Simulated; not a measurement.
**Molecular dynamics, with input and output: C₂H₇Al (part 1 of 3)**

- system: C₂H₇Al
- method: RKS BLYP-D4/6-31G*

It belongs to a series of runs on one base structure; here: dynamics from the highest image of the converged band.

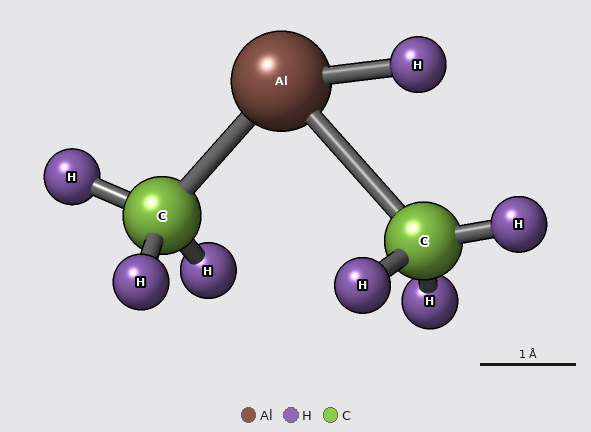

Fig. 1: The input geometry (ball-and-stick view, seen at a tilt). Sticks mark near contacts. Bond lengths as drawn: Al–C 1.99 to 2.37 Å, Al–H 1.59 Å and C–H 1.10 Å.

**Input file**
```yaml
crystal:
  periodic: [false, false, false]
  atoms:
    - { symbol: Al, position_ang: [-0.417628, -0.265302, 1.006045] }
    - { symbol: H, position_ang: [0.986844, -0.081247, 1.738377] }
    - { symbol: C, position_ang: [1.699311, 0.196673, 0.043044] }
    - { symbol: H, position_ang: [1.794636, -0.702483, -0.591278] }
    - { symbol: H, position_ang: [1.461527, 1.087976, -0.562364] }
    - { symbol: H, position_ang: [2.632857, 0.357677, 0.599993] }
    - { symbol: C, position_ang: [-1.248537, -0.170591, -0.803751] }
    - { symbol: H, position_ang: [-2.31915, -0.423284, -0.797979] }
    - { symbol: H, position_ang: [-1.129949, 0.854017, -1.198601] }
    - { symbol: H, position_ang: [-0.723214, -0.853536, -1.493586] }
basis:
  gaussian: { orbitals: "6-31G*" }
hamiltonian:
  xc: blyp
  dispersion: d4
md:
  timestep: 0.5
  n_steps: 200
  ensemble: nve
  temperature: 300.0
  initial_velocities: maxwell_boltzmann
  seed: 11026
```

Launched with:
```bash
dft run input.yaml --threads 1 --pin off --max-ram 2048MiB --backend cpu --events-out ev --progress --plain --runs-dir out
```

**Output**
```
Engine: dft, aarch64-unknown-linux-gnu
Functional definition: BLYP
  parameter beta = 0.0042
  parameter a = 0.04918
  parameter b = 0.132
  parameter c = 0.2533
  parameter d = 0.349
  exchange = b88_x(beta = beta)
  correlation = lyp_c(a = a, b = b, c = c, d = d)
854 factors; their error is unknown
mean field evaluation 1: about -8761.9966 eV, gradient 8.1e1 eV
mean field evaluation 2: about -8668.4516 eV, gradient 1.4e2 eV
mean field evaluation 4: about -8774.0116 eV, gradient 4.0e1 eV
mean field evaluation 8: about -8780.2001 eV, gradient 1.3e-1 eV
mean field evaluation 16: about -8780.1592 eV, gradient 8.6e-4 eV
mean field -8780.15919478 eV, -322.6648990025 hartree, gradient 4.9e-5 eV, S^2 0.000000; 0 other end points of the search recorded, 0 dependent functions left out
the calculation of the forces begins
reference -8780.15948662 eV, -322.6649097275 hartree; 16, 16 occupied and 47, 47 virtual orbitals, 854 factors
md step     0: t =     0.00 fs  T =   300.0 K  F+E_penalty+E_count = -8780.49390061 eV  E_kin = 0.310224 eV  conserved = -8780.18367662 eV  (29 SCF iters)
these checks for a lower state are left out or cut short: starts, cluster_reference, orbital_swaps, neighbouring_geometries, increment
854 factors; their error is unknown
mean field -8780.15270867 eV, -322.6646606422 hartree, gradient 1.6e-5 eV, S^2 0.000000; 0 other end points of the search recorded, 0 dependent functions left out
the calculation of the forces begins
reference -8780.15300094 eV, -322.6646713830 hartree; 16, 16 occupied and 47, 47 virtual orbitals, 854 factors
md step     1: t =     0.50 fs  T =   293.3 K  F+E_penalty+E_count = -8780.48683570 eV  E_kin = 0.303300 eV  conserved = -8780.18353545 eV  (31 SCF iters, 3 dispersion substeps)
[... from here on the SCF iterations and repeated set-up lines of each step are left out, up to the last step ...]
md step     2: t =     1.00 fs  T =   274.9 K  F+E_penalty+E_count = -8780.46746599 eV  E_kin = 0.284235 eV  conserved = -8780.18323148 eV  (31 SCF iters, 3 dispersion substeps)
md step     3: t =     1.50 fs  T =   249.1 K  F+E_penalty+E_count = -8780.44045882 eV  E_kin = 0.257604 eV  conserved = -8780.18285440 eV  (31 SCF iters, 3 dispersion substeps)
md step     4: t =     2.00 fs  T =   221.7 K  F+E_penalty+E_count = -8780.41169698 eV  E_kin = 0.229205 eV  conserved = -8780.18249194 eV  (31 SCF iters, 3 dispersion substeps)
md step     5: t =     2.50 fs  T =   197.9 K  F+E_penalty+E_count = -8780.38688197 eV  E_kin = 0.204667 eV  conserved = -8780.18221457 eV  (31 SCF iters, 3 dispersion substeps)
md step     6: t =     3.00 fs  T =   182.1 K  F+E_penalty+E_count = -8780.37039176 eV  E_kin = 0.188321 eV  conserved = -8780.18207061 eV  (31 SCF iters, 3 dispersion substeps)
md step     7: t =     3.50 fs  T =   176.4 K  F+E_penalty+E_count = -8780.36450067 eV  E_kin = 0.182418 eV  conserved = -8780.18208286 eV  (31 SCF iters, 3 dispersion substeps)
md step     8: t =     4.00 fs  T =   180.6 K  F+E_penalty+E_count = -8780.36901333 eV  E_kin = 0.186766 eV  conserved = -8780.18224695 eV  (31 SCF iters, 3 dispersion substeps)
md step     9: t =     4.50 fs  T =   192.3 K  F+E_penalty+E_count = -8780.38134718 eV  E_kin = 0.198818 eV  conserved = -8780.18252871 eV  (31 SCF iters, 3 dispersion substeps)
md step    10: t =     5.00 fs  T =   207.2 K  F+E_penalty+E_count = -8780.39709650 eV  E_kin = 0.214232 eV  conserved = -8780.18286476 eV  (30 SCF iters, 3 dispersion substeps)
md step    11: t =     5.50 fs  T =   220.4 K  F+E_penalty+E_count = -8780.41106455 eV  E_kin = 0.227897 eV  conserved = -8780.18316739 eV  (30 SCF iters, 3 dispersion substeps)
md step    12: t =     6.00 fs  T =   227.6 K  F+E_penalty+E_count = -8780.41865264 eV  E_kin = 0.235310 eV  conserved = -8780.18334268 eV  (30 SCF iters, 3 dispersion substeps)
md step    13: t =     6.50 fs  T =   226.3 K  F+E_penalty+E_count = -8780.41731891 eV  E_kin = 0.234000 eV  conserved = -8780.18331886 eV  (30 SCF iters, 3 dispersion substeps)
md step    14: t =     7.00 fs  T =   217.2 K  F+E_penalty+E_count = -8780.40764689 eV  E_kin = 0.224565 eV  conserved = -8780.18308221 eV  (30 SCF iters, 3 dispersion substeps)
md step    15: t =     7.50 fs  T =   203.8 K  F+E_penalty+E_count = -8780.39348821 eV  E_kin = 0.210785 eV  conserved = -8780.18270275 eV  (31 SCF iters, 3 dispersion substeps)
md step    16: t =     8.00 fs  T =   192.0 K  F+E_penalty+E_count = -8780.38083500 eV  E_kin = 0.198513 eV  conserved = -8780.18232174 eV  (31 SCF iters, 3 dispersion substeps)
md step    17: t =     8.50 fs  T =   187.1 K  F+E_penalty+E_count = -8780.37562050 eV  E_kin = 0.193523 eV  conserved = -8780.18209769 eV  (30 SCF iters, 3 dispersion substeps)
md step    18: t =     9.00 fs  T =   192.6 K  F+E_penalty+E_count = -8780.38130021 eV  E_kin = 0.199174 eV  conserved = -8780.18212640 eV  (31 SCF iters, 3 dispersion substeps)
md step    19: t =     9.50 fs  T =   207.9 K  F+E_penalty+E_count = -8780.39740606 eV  E_kin = 0.215020 eV  conserved = -8780.18238618 eV  (31 SCF iters, 3 dispersion substeps)
md step    20: t =    10.00 fs  T =   229.3 K  F+E_penalty+E_count = -8780.41987378 eV  E_kin = 0.237124 eV  conserved = -8780.18274959 eV  (31 SCF iters, 3 dispersion substeps)
md step    21: t =    10.50 fs  T =   251.4 K  F+E_penalty+E_count = -8780.44297707 eV  E_kin = 0.259925 eV  conserved = -8780.18305165 eV  (31 SCF iters, 3 dispersion substeps)
md step    22: t =    11.00 fs  T =   269.5 K  F+E_penalty+E_count = -8780.46185364 eV  E_kin = 0.278685 eV  conserved = -8780.18316830 eV  (31 SCF iters, 3 dispersion substeps)
md step    23: t =    11.50 fs  T =   281.8 K  F+E_penalty+E_count = -8780.47445086 eV  E_kin = 0.291394 eV  conserved = -8780.18305658 eV  (31 SCF iters, 3 dispersion substeps)
md step    24: t =    12.00 fs  T =   289.6 K  F+E_penalty+E_count = -8780.48224760 eV  E_kin = 0.299497 eV  conserved = -8780.18275064 eV  (30 SCF iters, 3 dispersion substeps)
md step    25: t =    12.50 fs  T =   297.3 K  F+E_penalty+E_count = -8780.48979223 eV  E_kin = 0.307465 eV  conserved = -8780.18232727 eV  (30 SCF iters, 3 dispersion substeps)
md step    26: t =    13.00 fs  T =   311.1 K  F+E_penalty+E_count = -8780.50354510 eV  E_kin = 0.321673 eV  conserved = -8780.18187229 eV  (31 SCF iters, 3 dispersion substeps)
md step    27: t =    13.50 fs  T =   337.6 K  F+E_penalty+E_count = -8780.53060169 eV  E_kin = 0.349145 eV  conserved = -8780.18145637 eV  (31 SCF iters, 3 dispersion substeps)
md step    28: t =    14.00 fs  T =   383.6 K  F+E_penalty+E_count = -8780.57775033 eV  E_kin = 0.396622 eV  conserved = -8780.18112786 eV  (30 SCF iters, 3 dispersion substeps)
md step    29: t =    14.50 fs  T =   454.4 K  F+E_penalty+E_count = -8780.65081940 eV  E_kin = 0.469892 eV  conserved = -8780.18092780 eV  (30 SCF iters, 3 dispersion substeps)
md step    30: t =    15.00 fs  T =   553.9 K  F+E_penalty+E_count = -8780.75363849 eV  E_kin = 0.572732 eV  conserved = -8780.18090658 eV  (29 SCF iters, 3 dispersion substeps)
md step    31: t =    15.50 fs  T =   682.5 K  F+E_penalty+E_count = -8780.88685005 eV  E_kin = 0.705720 eV  conserved = -8780.18113054 eV  (30 SCF iters, 3 dispersion substeps)
md step    32: t =    16.00 fs  T =   837.1 K  F+E_penalty+E_count = -8781.04731554 eV  E_kin = 0.865592 eV  conserved = -8780.18172357 eV  (29 SCF iters, 3 dispersion substeps)
md step    33: t =    16.50 fs  T =  1009.6 K  F+E_penalty+E_count = -8781.22691004 eV  E_kin = 1.043982 eV  conserved = -8780.18292779 eV  (28 SCF iters, 3 dispersion substeps)
md step    34: t =    17.00 fs  T =  1184.0 K  F+E_penalty+E_count = -8781.40943272 eV  E_kin = 1.224312 eV  conserved = -8780.18512024 eV  (29 SCF iters, 3 dispersion substeps)
md step    35: t =    17.50 fs  T =  1331.8 K  F+E_penalty+E_count = -8781.56580614 eV  E_kin = 1.377138 eV  conserved = -8780.18866845 eV  (28 SCF iters, 3 dispersion substeps)
md step    36: t =    18.00 fs  T =  1409.0 K  F+E_penalty+E_count = -8781.65033538 eV  E_kin = 1.457016 eV  conserved = -8780.19331940 eV  (28 SCF iters, 3 dispersion substeps)
md step    37: t =    18.50 fs  T =  1364.2 K  F+E_penalty+E_count = -8781.60753546 eV  E_kin = 1.410653 eV  conserved = -8780.19688282 eV  (28 SCF iters, 3 dispersion substeps)
md step    38: t =    19.00 fs  T =  1173.3 K  F+E_penalty+E_count = -8781.40766718 eV  E_kin = 1.213277 eV  conserved = -8780.19439024 eV  (28 SCF iters, 3 dispersion substeps)
md step    39: t =    19.50 fs  T =   902.1 K  F+E_penalty+E_count = -8781.11554526 eV  E_kin = 0.932836 eV  conserved = -8780.18270938 eV  (27 SCF iters, 3 dispersion substeps)
md step    40: t =    20.00 fs  T =   722.3 K  F+E_penalty+E_count = -8780.91802583 eV  E_kin = 0.746917 eV  conserved = -8780.17110852 eV  (28 SCF iters, 3 dispersion substeps)
md step    41: t =    20.50 fs  T =   781.3 K  F+E_penalty+E_count = -8780.98244098 eV  E_kin = 0.807918 eV  conserved = -8780.17452299 eV  (27 SCF iters, 3 dispersion substeps)
md step    42: t =    21.00 fs  T =  1037.2 K  F+E_penalty+E_count = -8781.26072618 eV  E_kin = 1.072553 eV  conserved = -8780.18817312 eV  (28 SCF iters, 3 dispersion substeps)
md step    43: t =    21.50 fs  T =  1309.3 K  F+E_penalty+E_count = -8781.55040204 eV  E_kin = 1.353968 eV  conserved = -8780.19643358 eV  (28 SCF iters, 3 dispersion substeps)
md step    44: t =    22.00 fs  T =  1462.1 K  F+E_penalty+E_count = -8781.70780728 eV  E_kin = 1.511941 eV  conserved = -8780.19586629 eV  (28 SCF iters, 3 dispersion substeps)
md step    45: t =    22.50 fs  T =  1473.7 K  F+E_penalty+E_count = -8781.71536401 eV  E_kin = 1.523943 eV  conserved = -8780.19142113 eV  (28 SCF iters, 3 dispersion substeps)
md step    46: t =    23.00 fs  T =  1388.0 K  F+E_penalty+E_count = -8781.62228147 eV  E_kin = 1.435265 eV  conserved = -8780.18701651 eV  (28 SCF iters, 3 dispersion substeps)
md step    47: t =    23.50 fs  T =  1259.4 K  F+E_penalty+E_count = -8781.48628139 eV  E_kin = 1.302369 eV  conserved = -8780.18391282 eV  (29 SCF iters, 3 dispersion substeps)
md step    48: t =    24.00 fs  T =  1130.2 K  F+E_penalty+E_count = -8781.35083210 eV  E_kin = 1.168734 eV  conserved = -8780.18209777 eV  (30 SCF iters, 3 dispersion substeps)
md step    49: t =    24.50 fs  T =  1026.3 K  F+E_penalty+E_count = -8781.24256575 eV  E_kin = 1.061308 eV  conserved = -8780.18125823 eV  (30 SCF iters, 3 dispersion substeps)
md step    50: t =    25.00 fs  T =   960.7 K  F+E_penalty+E_count = -8781.17452815 eV  E_kin = 0.993426 eV  conserved = -8780.18110167 eV  (30 SCF iters, 3 dispersion substeps)
md step    51: t =    25.50 fs  T =   936.0 K  F+E_penalty+E_count = -8781.14928793 eV  E_kin = 0.967915 eV  conserved = -8780.18137249 eV  (30 SCF iters, 3 dispersion substeps)
md step    52: t =    26.00 fs  T =   947.7 K  F+E_penalty+E_count = -8781.16180641 eV  E_kin = 0.979982 eV  conserved = -8780.18182466 eV  (31 SCF iters, 3 dispersion substeps)
md step    53: t =    26.50 fs  T =   988.1 K  F+E_penalty+E_count = -8781.20403741 eV  E_kin = 1.021728 eV  conserved = -8780.18230931 eV  (31 SCF iters, 3 dispersion substeps)
md step    54: t =    27.00 fs  T =  1049.5 K  F+E_penalty+E_count = -8781.26799670 eV  E_kin = 1.085246 eV  conserved = -8780.18275022 eV  (30 SCF iters, 3 dispersion substeps)
md step    55: t =    27.50 fs  T =  1125.3 K  F+E_penalty+E_count = -8781.34667851 eV  E_kin = 1.163600 eV  conserved = -8780.18307842 eV  (30 SCF iters, 3 dispersion substeps)
md step    56: t =    28.00 fs  T =  1211.0 K  F+E_penalty+E_count = -8781.43553926 eV  E_kin = 1.252320 eV  conserved = -8780.18321904 eV  (31 SCF iters, 3 dispersion substeps)
md step    57: t =    28.50 fs  T =  1307.3 K  F+E_penalty+E_count = -8781.53496398 eV  E_kin = 1.351809 eV  conserved = -8780.18315480 eV  (31 SCF iters, 3 dispersion substeps)
md step    58: t =    29.00 fs  T =  1415.5 K  F+E_penalty+E_count = -8781.64685828 eV  E_kin = 1.463747 eV  conserved = -8780.18311164 eV  (30 SCF iters, 3 dispersion substeps)
md step    59: t =    29.50 fs  T =  1528.7 K  F+E_penalty+E_count = -8781.76372524 eV  E_kin = 1.580752 eV  conserved = -8780.18297346 eV  (30 SCF iters, 3 dispersion substeps)
md step    60: t =    30.00 fs  T =  1646.3 K  F+E_penalty+E_count = -8781.88542326 eV  E_kin = 1.702421 eV  conserved = -8780.18300213 eV  (27 SCF iters, 3 dispersion substeps)
md step    61: t =    30.50 fs  T =  1772.2 K  F+E_penalty+E_count = -8782.01634090 eV  E_kin = 1.832590 eV  conserved = -8780.18375111 eV  (28 SCF iters, 3 dispersion substeps)
md step    62: t =    31.00 fs  T =  1898.2 K  F+E_penalty+E_count = -8782.14850479 eV  E_kin = 1.962915 eV  conserved = -8780.18558990 eV  (28 SCF iters, 3 dispersion substeps)
md step    63: t =    31.50 fs  T =  2000.6 K  F+E_penalty+E_count = -8782.25723356 eV  E_kin = 2.068763 eV  conserved = -8780.18847075 eV  (26 SCF iters, 3 dispersion substeps)
md step    64: t =    32.00 fs  T =  2042.8 K  F+E_penalty+E_count = -8782.30383204 eV  E_kin = 2.112419 eV  conserved = -8780.19141262 eV  (27 SCF iters, 3 dispersion substeps)
md step    65: t =    32.50 fs  T =  1991.4 K  F+E_penalty+E_count = -8782.25142791 eV  E_kin = 2.059234 eV  conserved = -8780.19219401 eV  (28 SCF iters, 3 dispersion substeps)
md step    66: t =    33.00 fs  T =  1846.0 K  F+E_penalty+E_count = -8782.09738207 eV  E_kin = 1.908940 eV  conserved = -8780.18844226 eV  (28 SCF iters, 3 dispersion substeps)
md step    67: t =    33.50 fs  T =  1665.8 K  F+E_penalty+E_count = -8781.90378692 eV  E_kin = 1.722621 eV  conserved = -8780.18116565 eV  (28 SCF iters, 3 dispersion substeps)
md step    68: t =    34.00 fs  T =  1548.5 K  F+E_penalty+E_count = -8781.77781028 eV  E_kin = 1.601258 eV  conserved = -8780.17655185 eV  (28 SCF iters, 3 dispersion substeps)
md step    69: t =    34.50 fs  T =  1553.3 K  F+E_penalty+E_count = -8781.78544719 eV  E_kin = 1.606280 eV  conserved = -8780.17916745 eV  (28 SCF iters, 3 dispersion substeps)
md step    70: t =    35.00 fs  T =  1648.9 K  F+E_penalty+E_count = -8781.89043984 eV  E_kin = 1.705065 eV  conserved = -8780.18537472 eV  (28 SCF iters, 3 dispersion substeps)
md step    71: t =    35.50 fs  T =  1752.0 K  F+E_penalty+E_count = -8782.00095196 eV  E_kin = 1.811711 eV  conserved = -8780.18924070 eV  (28 SCF iters, 3 dispersion substeps)
md step    72: t =    36.00 fs  T =  1801.6 K  F+E_penalty+E_count = -8782.05232177 eV  E_kin = 1.862969 eV  conserved = -8780.18935254 eV  (27 SCF iters, 3 dispersion substeps)
md step    73: t =    36.50 fs  T =  1785.1 K  F+E_penalty+E_count = -8782.03342704 eV  E_kin = 1.845965 eV  conserved = -8780.18746173 eV  (29 SCF iters, 3 dispersion substeps)
md step    74: t =    37.00 fs  T =  1721.9 K  F+E_penalty+E_count = -8781.96584754 eV  E_kin = 1.780545 eV  conserved = -8780.18530208 eV  (30 SCF iters, 3 dispersion substeps)
md step    75: t =    37.50 fs  T =  1639.2 K  F+E_penalty+E_count = -8781.87873130 eV  E_kin = 1.695090 eV  conserved = -8780.18364111 eV  (29 SCF iters, 3 dispersion substeps)
md step    76: t =    38.00 fs  T =  1560.3 K  F+E_penalty+E_count = -8781.79603108 eV  E_kin = 1.613436 eV  conserved = -8780.18259470 eV  (29 SCF iters, 3 dispersion substeps)
md step    77: t =    38.50 fs  T =  1500.3 K  F+E_penalty+E_count = -8781.73342425 eV  E_kin = 1.551397 eV  conserved = -8780.18202729 eV  (28 SCF iters, 3 dispersion substeps)
md step    78: t =    39.00 fs  T =  1467.7 K  F+E_penalty+E_count = -8781.69944340 eV  E_kin = 1.517688 eV  conserved = -8780.18175499 eV  (29 SCF iters, 3 dispersion substeps)
md step    79: t =    39.50 fs  T =  1466.3 K  F+E_penalty+E_count = -8781.69793923 eV  E_kin = 1.516310 eV  conserved = -8780.18162879 eV  (29 SCF iters, 3 dispersion substeps)
md step    80: t =    40.00 fs  T =  1497.9 K  F+E_penalty+E_count = -8781.73051626 eV  E_kin = 1.548935 eV  conserved = -8780.18158151 eV  (29 SCF iters, 3 dispersion substeps)
md step    81: t =    40.50 fs  T =  1562.9 K  F+E_penalty+E_count = -8781.79776250 eV  E_kin = 1.616112 eV  conserved = -8780.18165008 eV  (29 SCF iters, 3 dispersion substeps)
md step    82: t =    41.00 fs  T =  1660.1 K  F+E_penalty+E_count = -8781.89865035 eV  E_kin = 1.716673 eV  conserved = -8780.18197738 eV  (29 SCF iters, 3 dispersion substeps)
md step    83: t =    41.50 fs  T =  1784.5 K  F+E_penalty+E_count = -8782.02811851 eV  E_kin = 1.845337 eV  conserved = -8780.18278193 eV  (29 SCF iters, 3 dispersion substeps)
md step    84: t =    42.00 fs  T =  1923.8 K  F+E_penalty+E_count = -8782.17368724 eV  E_kin = 1.989398 eV  conserved = -8780.18428954 eV  (29 SCF iters, 3 dispersion substeps)
md step    85: t =    42.50 fs  T =  2055.9 K  F+E_penalty+E_count = -8782.31257786 eV  E_kin = 2.125954 eV  conserved = -8780.18662385 eV  (28 SCF iters, 3 dispersion substeps)
md step    86: t =    43.00 fs  T =  2148.2 K  F+E_penalty+E_count = -8782.41097990 eV  E_kin = 2.221411 eV  conserved = -8780.18956862 eV  (28 SCF iters, 3 dispersion substeps)
md step    87: t =    43.50 fs  T =  2163.1 K  F+E_penalty+E_count = -8782.42894126 eV  E_kin = 2.236816 eV  conserved = -8780.19212486 eV  (27 SCF iters, 3 dispersion substeps)
```

Cost: the BLYP-D4/6-31G* dynamics run behind this (10 atoms in its input) took 6 min on one thread of Arm Neoverse V1, with a peak memory of 0.11 GiB. The host was shared with other jobs. The program was a development build.
